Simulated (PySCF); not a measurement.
# CF$_{2}$: frequency calculation

The run: frequency calculation of CF$_{2}$, SMILES F[C]F. Method and program: HF/def2-mTZVP, RHF, dispersion D4 (PySCF 2.14.0).

The geometry was optimised with HF/def2-mTZVP symmetrised. Figures and captions count atoms from 1; the log counts them from 0 in places.

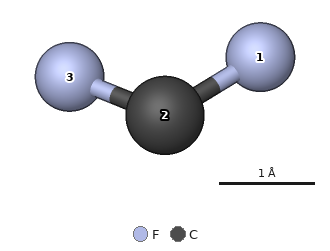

Figure 1. The input geometry (ball-and-stick view, seen at an oblique angle; atoms are numbered from 1 in the order of the input). Bond lengths as drawn: C–F 1.28 Å.

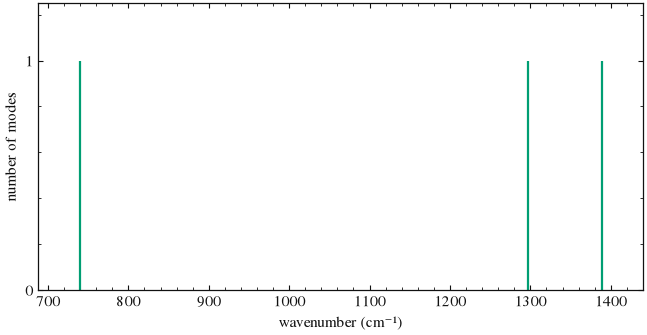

Figure 2. Harmonic vibrational wavenumbers from the force constants; neighbouring modes closer than 3 cm⁻¹ are counted in one stick. 3 modes from 739 to 1389 cm⁻¹, none imaginary.

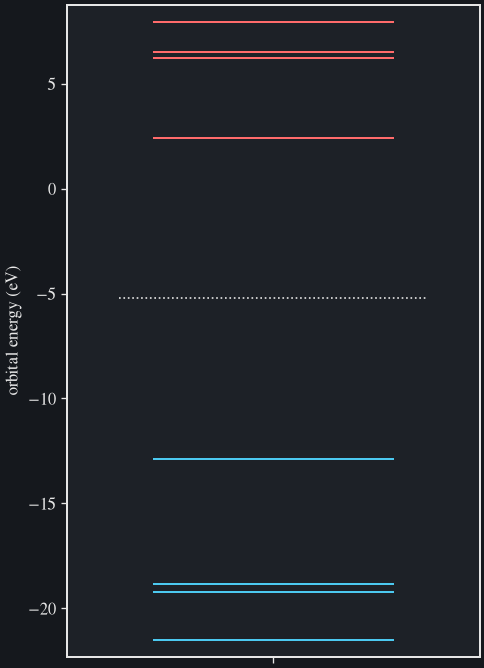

Figure 3. Orbital energies near the frontier; the dotted line parts filled from empty levels, and levels within 0.02 eV of each other stand side by side. Highest filled −12.86 eV, lowest empty 2.43 eV, 15.29 eV apart.

The input and output of the run follow.

### Input file (run.py)
```python
from pyscf import gto, symm
from pyscf.hessian import thermo

mol = gto.M(
    atom='geometry.xyz',
    verbose=3,
    basis='def2-mtzvp',
    max_memory=1860,
)

mf = mol.RHF()
mf.disp = 'd4'
mf.kernel()

etot = mf.e_tot
print(f'total energy: {etot:.8f} hartree')
hess = mf.Hessian().kernel()
modes = thermo.harmonic_analysis(mol, hess)
thermo.dump_normal_mode(mol, modes)
symm.geom.TOLERANCE = 1e-3  # for the symmetry number
th = thermo.thermo(mf, modes['freq_au'], 298.15, 101325)
thermo.dump_thermo(mol, th)
```

### File geometry.xyz
```
3
CF2
F      0.378968     0.912788     0.291724
C      0.423368    -0.360616     0.199926
F     -0.646620    -0.684809    -0.418116
```

Launch command:
```bash
OMP_NUM_THREADS=1 python run.py
```

### Output
```
converged SCF energy = -236.762536171239
total energy: -236.76253617 hartree

WARN: DFTD4 does not support analytical Hessian, using finite difference.

WARN: Mole.unit (angstrom) is changed to Bohr

Mode                                 0                   1                   2
Irrep
Freq [cm^-1]                      739.3700           1297.0484           1388.6745
Reduced mass [au]                  17.6733             13.6951             13.8974
Force const [Dyne/A]                5.6924             13.5746             15.7901
Char temp [K]                    1063.7888           1866.1639           1997.9935
Normal mode                   x     y     z       x     y     z       x     y     z
       0   F                 0.10  0.10  0.06   -0.00  0.09  0.01   -0.02  0.10 -0.00
       1   C                -0.07  0.06 -0.04   -0.12 -0.19 -0.08    0.16 -0.14  0.08
       2   F                -0.05 -0.14 -0.04    0.08  0.02  0.05   -0.09 -0.01 -0.05
temperature 298.1500 [K]
pressure 101325.00 [Pa]
Rotational constants [GHz] 91.53985 12.95083 11.34567
Symmetry number 2
Zero-point energy (ZPE) 0.00780 [Eh]   20486.605 [J/mol]
                           tot       elec      trans        rot        vib
Entropy [J/mol/K]       239.708      0.000    157.537     80.877      1.294
Cv [J/mol/K]             29.191      0.000     12.472     12.472      4.248
Cp [J/mol/K]             37.506      0.000     20.786     12.472      4.248
Internal energy [J/mol]                      3718.434   3718.434  20793.575
Internal energy [Eh]   -236.75178  -236.76254
Enthalpy [J/mol]                             6197.391   3718.434  20793.575
Enthalpy [Eh]          -236.75084
Gibbs free energy [J/mol]                  -40772.357 -20395.104  20407.865
Gibbs free energy [Eh] -236.77806
```

### Summary

- outcome: converged
- total energy: −236.762536 hartree
- dispersion energy: −0.003545 hartree
- basis functions: 57
- HOMO: −12.86 eV
- LUMO: 2.43 eV
- zero-point energy: 0.007803 hartree
- dipole moment: 0.43 D
- wavenumbers, lowest and highest: 739 and 1389 cm⁻¹
- hardware: 1 thread of Intel Xeon @ 2.70GHz, 189 GiB of memory available, shared host
- wall time: 12 s
- peak memory: 0.13 GiB
